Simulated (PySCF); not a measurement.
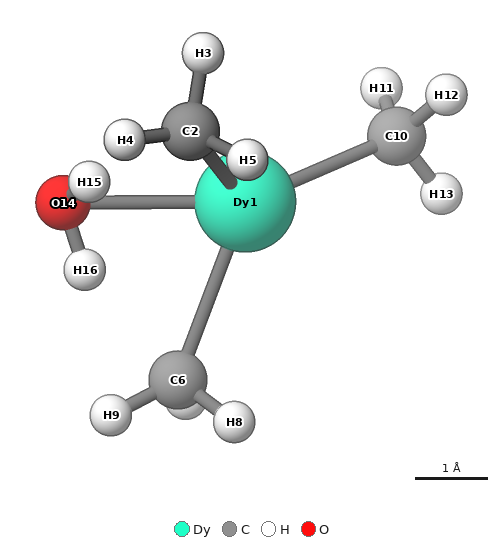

Fig. 1: The input geometry of run 1 (ball-and-stick view, seen at a tilt; atoms are numbered from 1 in the order of the input). Sticks mark near contacts. Bond lengths as drawn: C–Dy 2.67 to 2.70 Å, C–H 1.11 Å, Dy–O 2.57 Å and H–O 0.99 Å.

**C3H11DyO: one change and its effect**

System: C3H11DyO (Dy(CH3)3(H2O)-), charge −1.
Method of run 1: RKS r2SCAN, Dy lcecp-0-SVP with ECP56, C def2-SVP, H def2-SVP, O def2-SVP; non-relativistic Hamiltonian with a scalar-relativistic core potential; density fitting (PySCF 2.14.0).

Text and figures count atoms from 1; the logs count them from 0 in places.

The input, run 1:
```python
mol = gto.M(atom='''
Dy     0.30464    -0.30464    -0.24547
C      1.23269     1.89519     1.01398
H      1.95895     2.38862     0.32914
H      0.72811     2.73701     1.53613
H      1.86417     1.43459     1.80872
C     -1.89519    -1.23269     1.01398
H     -2.38862    -1.95895     0.32914
H     -1.43459    -1.86417     1.80872
H     -2.73701    -0.72811     1.53613
C      1.84711    -1.84711    -1.79308
H      1.71996    -1.71996    -2.89137
H      2.93632    -1.69123    -1.62135
H      1.69123    -2.93632    -1.62135
O     -1.51138     1.51138    -0.16914
H     -0.73243     1.83764     0.35602
H     -1.83764     0.73243     0.35602''',
    basis={'Dy': 'lcecp-0-SVP', 'C': 'def2-SVP', 'H': 'def2-SVP', 'O': 'def2-SVP'},
    ecp={'Dy': 'lcecp-0-SVP'},
    charge=-1, spin=0)
mf = dft.RKS(mol, xc='R2SCAN')
mf.grids.atom_grid = (75, 302)  # f atoms: at least (60, 302), unpruned
mf = mf.density_fit()  # Dy AutoAux, C def2-universal-JKFIT, H def2-universal-JKFIT, O def2-universal-JKFIT
mf.conv_tol = 1e-08; mf.max_cycle = 55
mf.kernel(dm0)
```

The script is an equivalent of the set-up of the self-consistent field. The run itself was carried out by a driver, which started from the orbitals of the step before it where there was one and computed the further properties.

Launched with:
```bash
OMP_NUM_THREADS=4 python <driver script>
```

Hardware: 4 threads of Intel Xeon @ 2.50GHz (Skylake/Cascade Lake), 189 GiB of memory available, shared host.

Output (run 1):
```
init E= -226.818132731769
  HOMO = -0.00241104143381554  LUMO = 0.111281654355171  gap/eV = 3.09374
cycle= 1 E= -226.819221711518  delta_E= -0.00109  |g|= 0.00755  |ddm|= 0.105
  HOMO = -0.00223507939880068  LUMO = 0.111145410804937  gap/eV = 3.08524
cycle= 2 E= -226.819202519756  delta_E= 1.92e-05  |g|= 0.0118  |ddm|= 0.0207
  HOMO = -0.00197963951615835  LUMO = 0.111202743295394  gap/eV = 3.07985
cycle= 3 E= -226.819235442602  delta_E= -3.29e-05  |g|= 0.00141  |ddm|= 0.0124
  HOMO = -0.00202715499836775  LUMO = 0.111173909384878  gap/eV = 3.08036
cycle= 4 E= -226.81923581519  delta_E= -3.73e-07  |g|= 0.000517  |ddm|= 0.00188
  HOMO = -0.0020552507516979  LUMO = 0.111168558335375  gap/eV = 3.08098
cycle= 5 E= -226.819235876113  delta_E= -6.09e-08  |g|= 0.000154  |ddm|= 0.000704
  HOMO = -0.0020430233158924  LUMO = 0.111173549674817  gap/eV = 3.08078
cycle= 6 E= -226.819235882284  delta_E= -6.17e-09  |g|= 2.4e-05  |ddm|= 0.000194
  HOMO = -0.00204346880167405  LUMO = 0.111171538892169  gap/eV = 3.08074
Extra cycle  E= -226.819235882205  delta_E= 7.87e-11  |g|= 3.47e-05  |ddm|= 8.44e-05
converged SCF energy = -226.819235882205
```

Run 2 used a changed input.

The two runs side by side:

| quantity | run 1 | run 2 |
| --- | --- | --- |
| outcome | converged | converged |
| total energy (hartree) | −226.819236 | −226.955601 |
| HOMO (eV) | −0.06 | −0.82 |
| LUMO (eV) | 3.03 | 2.91 |
| largest force (eV/Å) | 0.319 | 0.169 |
| basis functions | 142 | 142 |
| wall time (shared host) | 31 s | 20 s |

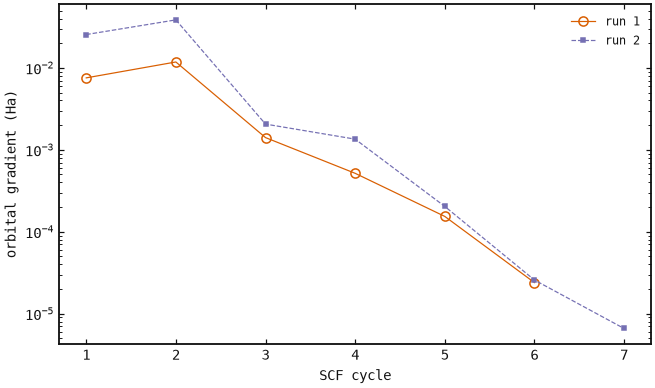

Fig. 2: Convergence of the two runs: orbital gradient against the SCF cycle. Run 1 takes 6 cycles in all, and run 2 takes 7.

Which change of the input explains these differences?

The change (lines with − go, lines with + come):
```diff
-mf = dft.RKS(mol, xc='R2SCAN')
+mf = dft.RKS(mol, xc='B3LYP')
```

The total energies belong to different methods, so their difference says nothing on which is more stable or more accurate. The largest force goes from 0.319 to 0.169 eV/Å. The HOMO goes from −0.06 to −0.82 eV. The LUMO goes from 3.03 to 2.91 eV. The functional changes from r2SCAN to B3LYP. Exact exchange removes part of the self-interaction error of semilocal functionals, which pushes filled and empty levels apart. On the same kind of shared host run 2 took about 0.65 times as long.

Output (run 2):
```
init E= -226.953859180938
  HOMO = -0.0292597457932452  LUMO = 0.108101502171476  gap/eV = 3.73779
cycle= 1 E= -226.955457229206  delta_E= -0.0016  |g|= 0.0255  |ddm|= 0.223
  HOMO = -0.0285811190530503  LUMO = 0.107084488235753  gap/eV = 3.69165
cycle= 2 E= -226.955298556381  delta_E= 0.000159  |g|= 0.0385  |ddm|= 0.0633
  HOMO = -0.0300862360351419  LUMO = 0.106823621438775  gap/eV = 3.72551
cycle= 3 E= -226.955599680663  delta_E= -0.000301  |g|= 0.00206  |ddm|= 0.0363
  HOMO = -0.0302223439278237  LUMO = 0.106820245332017  gap/eV = 3.72912
cycle= 4 E= -226.955600383708  delta_E= -7.03e-07  |g|= 0.00135  |ddm|= 0.00381
  HOMO = -0.0301491353366378  LUMO = 0.106839375243762  gap/eV = 3.72765
cycle= 5 E= -226.955600847073  delta_E= -4.63e-07  |g|= 0.000204  |ddm|= 0.00154
  HOMO = -0.0301660279720941  LUMO = 0.106830735043381  gap/eV = 3.72787
cycle= 6 E= -226.955600858764  delta_E= -1.17e-08  |g|= 2.58e-05  |ddm|= 0.000308
  HOMO = -0.0301678409186314  LUMO = 0.106828995267133  gap/eV = 3.72787
cycle= 7 E= -226.955600858959  delta_E= -1.95e-10  |g|= 6.61e-06  |ddm|= 4.93e-05
  HOMO = -0.030169243470583  LUMO = 0.106829158110145  gap/eV = 3.72792
Extra cycle  E= -226.955600858955  delta_E= 4.38e-12  |g|= 8.38e-06  |ddm|= 2.17e-05
converged SCF energy = -226.955600858955
```
